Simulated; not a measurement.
# Calculations on SiH$_{3}$F

**1. Relaxation**

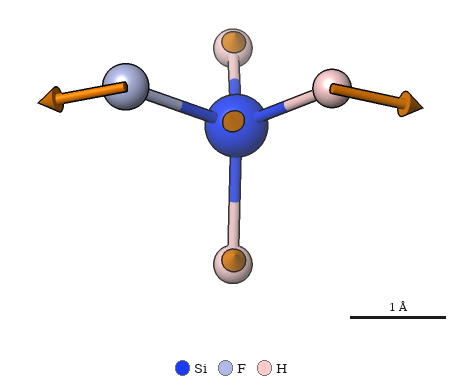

A relaxation of SiH3F. The starting structure is drawn; orange arrows show the displacements, 5 times their true length. The two geometries are superimposed by the best rigid fit.

A ball-and-stick model, seen from a free direction.

The run was meant to prepare an end point of a later path (reaction) calculation, from a guessed geometry; whether the relaxed structure still is that end point isn't judged here.

Theory: RKS PBE/def2-SVP.

The input:
```yaml
crystal:
  periodic: [false, false, false]
  atoms:
    - { symbol: Si, position_ang: [0.202294, 0.0, 0.090476] }
    - { symbol: F, position_ang: [0.494732, 0.0, 1.669229] }
    - { symbol: H, position_ang: [1.63584, 0.0, -0.180263] }
    - { symbol: H, position_ang: [-0.544883, 1.22499, -0.349871] }
    - { symbol: H, position_ang: [-0.544883, -1.22499, -0.349871] }
basis:
  gaussian: { orbitals: def2-SVP }
hamiltonian:
  xc: pbe
relax:
  f_tol: 0.03
  max_steps: 50
```

Launched with:
```bash
dft run input.yaml --threads 1 --pin off --max-ram 2048MiB --backend cpu --events-out ev --progress --plain --runs-dir out
```

Question: What did the optimiser do to the structure, and how much energy did it gain?

Answer: The largest move after the best rigid fit is that of H3, 0.22 Å. Largest moves by element: H 0.22 Å, F 0.21 Å, Si 0.06 Å. Among the contacts that change: Si1–H3 1.459 → 1.501 Å, Si1–F2 1.606 → 1.639 Å. Bond angles that change, for instance: F2–Si1–H3 90.2° → 108.7°, H3–Si1–H4 115.8° → 110.2°, F2–Si1–H4 112.3° → 108.7°. After 4 geometry steps the energy has fallen by 29.5 kJ/mol. The largest force component goes from 1.8 to 0.011 eV/Å.

**2. Relaxation**

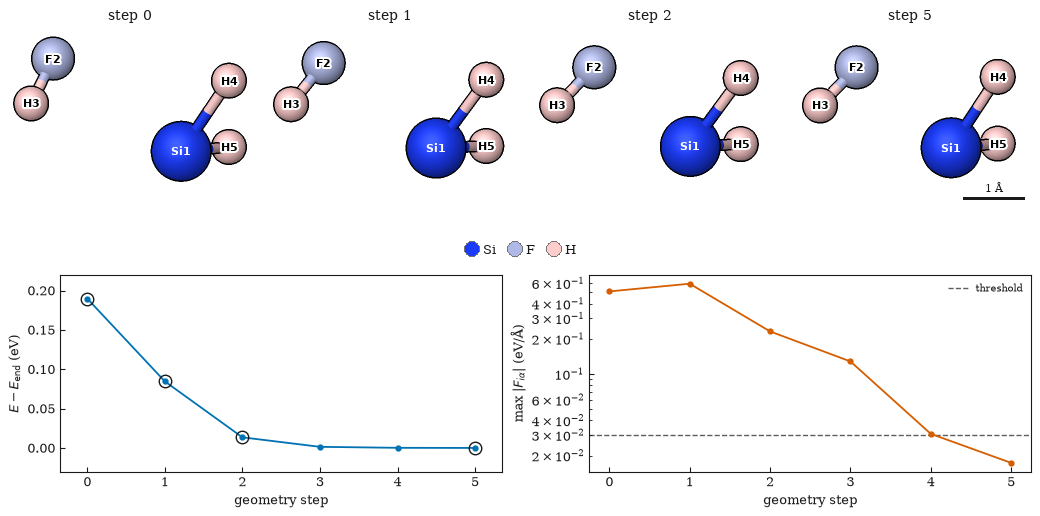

Frames of a relaxation of SiH$_{3}$F, marked on the history of the run. The picture is a ball-and-stick view, seen from a free direction.

The run was meant to prepare an end point of a later path (reaction) calculation, from a guessed geometry; whether the relaxed structure still is that end point isn't judged here.

These are results of RKS PBE/def2-SVP, not measurements.

The input:
```yaml
crystal:
  periodic: [false, false, false]
  atoms:
    - { symbol: Si, position_ang: [-0.062286, 0.0, -0.801795] }
    - { symbol: F, position_ang: [1.386807, 0.0, 1.56598] }
    - { symbol: H, position_ang: [2.008196, 0.0, 0.868721] }
    - { symbol: H, position_ang: [-1.044808, 1.110041, -0.376603] }
    - { symbol: H, position_ang: [-1.044808, -1.110041, -0.376603] }
basis:
  gaussian: { orbitals: def2-SVP }
hamiltonian:
  xc: pbe
relax:
  f_tol: 0.03
  max_steps: 50
output:
  orbitals: {}
```

Run as
```bash
dft run input.yaml --threads 1 --pin off --max-ram 2048MiB --backend cpu --events-out ev --progress --plain --runs-dir out
```

### What happens along the run?

F2 moves most after the best rigid fit: 0.43 Å. By element the largest moves are F 0.43 Å, H 0.20 Å, Si 0.18 Å. Among the contacts that change: Si1–F2 2.776 → 2.204 Å, F2–H3 0.934 → 0.951 Å. The energy falls by 0.190 eV in 5 geometry steps. Largest force component: 0.51 eV/Å at the start, 0.017 eV/Å at the end. Cost: 5.7 s on 1 thread of Arm Neoverse V1, with other jobs on the host, peak memory 0.1 GiB. From step 0 to 1: F2 moves most (0.20 Å), energy −0.105 eV. From step 1 to 2: F2 moves most (0.19 Å), energy −0.071 eV. From step 2 to 5: H atoms move most (0.05 Å), energy −0.013 eV.

```json
{"step": "0", "E − E(0), eV": "0.0000", "largest force component, eV/Å": "0.5106"}
{"step": "1", "E − E(0), eV": "-0.1051", "largest force component, eV/Å": "0.5946"}
{"step": "2", "E − E(0), eV": "-0.1762", "largest force component, eV/Å": "0.2320"}
{"step": "3", "E − E(0), eV": "-0.1883", "largest force component, eV/Å": "0.1283"}
{"step": "4", "E − E(0), eV": "-0.1895", "largest force component, eV/Å": "0.0307"}
{"step": "5", "E − E(0), eV": "-0.1897", "largest force component, eV/Å": "0.0173"}
```

Limits of the set-up: the start holds two separate molecules, 2.7 Å apart at their closest, whose relative position is a soft coordinate and is computed without a dispersion correction.

**3. Path**

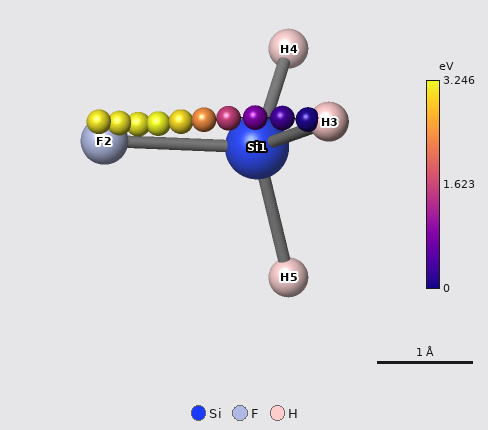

A search for the minimum-energy path of SiH$_{3}$F by the nudged elastic band. Images are numbered from 0 (start) to 10 (end). The start is drawn whole; smaller spheres mark the moving atoms (H) in the later images, joined by lines and coloured by the energy of the image relative to the start. A ball-and-stick model, seen at a tilt.

Level of theory: RKS PBE/def2-SVP.

Input file:
```yaml
crystal:
  periodic: [false, false, false]
  atoms:
    - { symbol: Si, position_ang: [0.247048, 0.0, 0.137586] }
    - { symbol: F, position_ang: [0.31282, 0.0, 1.774926] }
    - { symbol: H, position_ang: [1.647717, 0.0, -0.401309] }
    - { symbol: H, position_ang: [-0.482242, 1.230835, -0.315751] }
    - { symbol: H, position_ang: [-0.482242, -1.230835, -0.315751] }
basis:
  gaussian: { orbitals: def2-SVP }
hamiltonian:
  xc: pbe
neb:
  order_check: false
  images: 9
  f_tol: 0.05
  max_iterations: 60
  final_atoms:
    - { symbol: Si, position_ang: [0.0669327, 0.0, -0.68304216] }
    - { symbol: F, position_ang: [1.07920405, 0.0, 1.27498991] }
    - { symbol: H, position_ang: [1.88569682, 0.0, 0.77064013] }
    - { symbol: H, position_ang: [-0.89436629, 1.11841, -0.24144344] }
    - { symbol: H, position_ang: [-0.89436629, -1.11841, -0.24144344] }
  initial_path:
    images:
      - { positions_ang: [[0.247048, 0.0, 0.137586], [0.31282, 0.0, 1.774926], [1.647717, 0.0, -0.401309], [-0.482242, 1.230835, -0.315751], [-0.482242, -1.230835, -0.315751]] }
      - { positions_ang: [[0.19775773, 0.0, 0.10990087], [0.44928984, 0.0, 1.71740732], [1.64182263, 0.0, -0.24666049], [-0.5228846, 1.222948, -0.35047335], [-0.5228846, -1.222948, -0.35047335]] }
      - { positions_ang: [[0.14846747, 0.0, 0.08221574], [0.58575969, 0.0, 1.65988864], [1.63592827, 0.0, -0.09201199], [-0.56352721, 1.215061, -0.3851957], [-0.56352721, -1.215061, -0.3851957]] }
      - { positions_ang: [[0.0991772, 0.0, 0.05453061], [0.72222953, 0.0, 1.60236996], [1.6300339, 0.0, 0.06263652], [-0.60416981, 1.207174, -0.41991804], [-0.60416981, -1.207174, -0.41991804]] }
      - { positions_ang: [[0.04988693, 0.0, 0.02684548], [0.85869937, 0.0, 1.54485128], [1.62413953, 0.0, 0.21728502], [-0.64481242, 1.199287, -0.45464039], [-0.64481242, -1.199287, -0.45464039]] }
      - { positions_ang: [[0.00059667, 0.0, -0.00083965], [0.99516921, 0.0, 1.4873326], [1.61824516, 0.0, 0.37193353], [-0.68545502, 1.1914, -0.48936274], [-0.68545502, -1.1914, -0.48936274]] }
      - { positions_ang: [[0.01386387, 0.0, -0.13728015], [1.01197618, 0.0, 1.44486406], [1.6717355, 0.0, 0.45167485], [-0.72723728, 1.176802, -0.43977888], [-0.72723728, -1.176802, -0.43977888]] }
      - { positions_ang: [[0.02713108, 0.0, -0.27372065], [1.02878315, 0.0, 1.40239552], [1.72522583, 0.0, 0.53141617], [-0.76901953, 1.162204, -0.39019502], [-0.76901953, -1.162204, -0.39019502]] }
      - { positions_ang: [[0.04039829, 0.0, -0.41016116], [1.04559011, 0.0, 1.35992699], [1.77871616, 0.0, 0.61115749], [-0.81080178, 1.147606, -0.34061116], [-0.81080178, -1.147606, -0.34061116]] }
      - { positions_ang: [[0.05366549, 0.0, -0.54660166], [1.06239708, 0.0, 1.31745845], [1.83220649, 0.0, 0.69089881], [-0.85258403, 1.133008, -0.2910273], [-0.85258403, -1.133008, -0.2910273]] }
      - { positions_ang: [[0.0669327, 0.0, -0.68304216], [1.07920405, 0.0, 1.27498991], [1.88569682, 0.0, 0.77064013], [-0.89436629, 1.11841, -0.24144344], [-0.89436629, -1.11841, -0.24144344]] }
```

Command:
```bash
dft run input.yaml --threads 1 --pin off --max-ram 2048MiB --backend cpu --events-out ev --progress --plain --runs-dir out
```

Q: Describe the path and its energy.

A: Breaking: Si1–F2 (1.64 → 2.01 at the top → 2.20 Å), Si1–H3 (1.50 → 1.71 at the top → 2.33 Å). Forming: F2–H3 (2.55 → 1.13 at the top → 0.95 Å). The highest point, image 7, lies 3.25 eV above the start and 0.13 eV above the end; the end is at +3.12 eV relative to the start. The band is converged. At the top, the vibrational analysis gives one imaginary mode (853i cm⁻¹), as a transition state must have.

The run took 54 s on 1 thread of Arm Neoverse V1 (shared host), peak memory 0.091 GiB.
